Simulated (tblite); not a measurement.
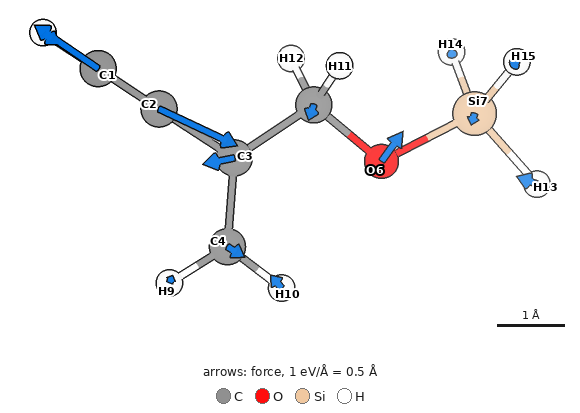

Starting geometry of C5H8OSi with the computed forces as blue arrows. Style: ball-and-stick. Shown at a tilt.

The calculation used GFN2-xTB geometry optimisation, gas phase in tblite. 

Is this structure relaxed? If not, where do the atoms go?

Answer. It isn't relaxed: the largest force vector, on a C atom, is 2.86 eV/Å. The final displacements have little in common with the starting forces (cosine between the two patterns 0.16). An H atom moves most after the best rigid fit: 0.48 Å. By element the largest moves are H 0.48 Å, O 0.20 Å, C 0.12 Å, Si 0.03 Å. Among the contacts that change: O–Si 1.668 → 1.618 Å, H–Si 1.488 → 1.453 Å, C–C 1.450 → 1.417 Å, C–O 1.418 → 1.391 Å. Bond angles that change, for instance: C–O–Si 117.8° → 129.6°, O–Si–H 109.3° → 98.9°, C–C–C 117.3° → 122.2°. Over 60 geometry steps the energy falls by 20.6 kJ/mol. Cost: 1.4 s on 1 thread of Intel(R) Xeon(R) Processor @ 2.50GHz, on a shared host.
